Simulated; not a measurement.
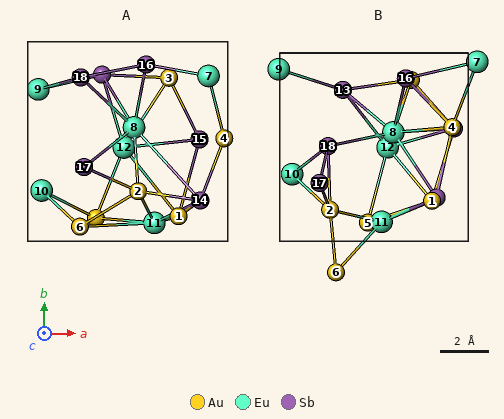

Two geometries of an amorphous cell of composition EuSbAu (coarse preliminary run), drawn at one scale. One is the start of a relaxation, the other its converged end. The picture is a ball-and-stick view of the cell of the calculation, seen along the c axis.

All numbers below come from an electronic-structure code, DFT PBE, scalar-relativistic, plane waves, PAW. (plane-wave cutoff 420 eV; k-point mesh 1 × 1 × 1; occupations gaussian; smearing width 0.05 eV; collinear spin; cell relaxed at fixed shape; force threshold 0.05 eV/Å; at most 45 steps)

Question: Which geometry has the lower energy?

Answer: Structure B is the relaxed one. After 30 accepted moves (32 points after the start) the energy has fallen by 8.829 eV per cell of the calculation. Largest force component: 1.3 eV/Å at the start, 0.018 eV/Å at the end. The pressure goes from −1.62 to −0.03 GPa. The line search rejected the trial step at point 30 of the run. The SCF was repeated once at an unchanged geometry on a basis and grid sized afresh for the cell, which shifted the energy by 32.2 meV per cell of the calculation at most. The largest move relative to the cell is that of Sb18, 2.61 Å along [0 −3 −1]. Largest moves by element: Sb 2.61 Å, Au 2.36 Å, Eu 1.68 Å. The volume changes by −16.2 %, with a = b = c 8.415 → 7.934 Å (−5.7 %). Among the contacts that change: Au2–Eu7 6.679 → 3.233 Å, Eu10–Sb18 6.400 → 3.122 Å, Au2–Eu9 6.340 → 3.528 Å, Au2–Sb18 5.440 → 2.692 Å. New bonds form, among them: Au1–Eu10 (3.80 → 3.09 Å), Au2–Eu10 (5.09 → 3.15 Å), Au2–Eu7 (6.68 → 3.23 Å), Au2–Sb18 (5.44 → 2.69 Å). Bonds break, among them: Au2–Eu8 (2.91 → 4.63 Å), Au2–Sb14 (2.67 → 4.52 Å), Au4–Sb17 (2.97 → 4.21 Å), Au5–Eu10 (3.27 → 4.68 Å). Bond angles that change, for instance: Au2–Au6–Eu9 156.4° → 74.8°, Au2–Au6–Sb18 93.5° → 166.2°, Sb13–Au5–Sb17 163.9° → 104.4°. The run may lie on a higher electronic state than the lowest, so the end point isn't shown to be the ground-state structure.

Limits of the set-up: the periodic images lie only 8.4 Å apart, so the values are limited by the cell's size; 4f states are treated without a Hubbard U.

The PBE cell relaxation behind this (18 atoms in its input) took 4.2 min on 8 threads of Arm Neoverse V1, with a peak memory of 1.4 GiB. The command was `dft run input.yaml --threads 8 --pin off --max-ram 14336MiB --backend cpu --events-out ev --progress --plain --runs-dir out`. The host was shared, so the time is rough. The program was a development build.
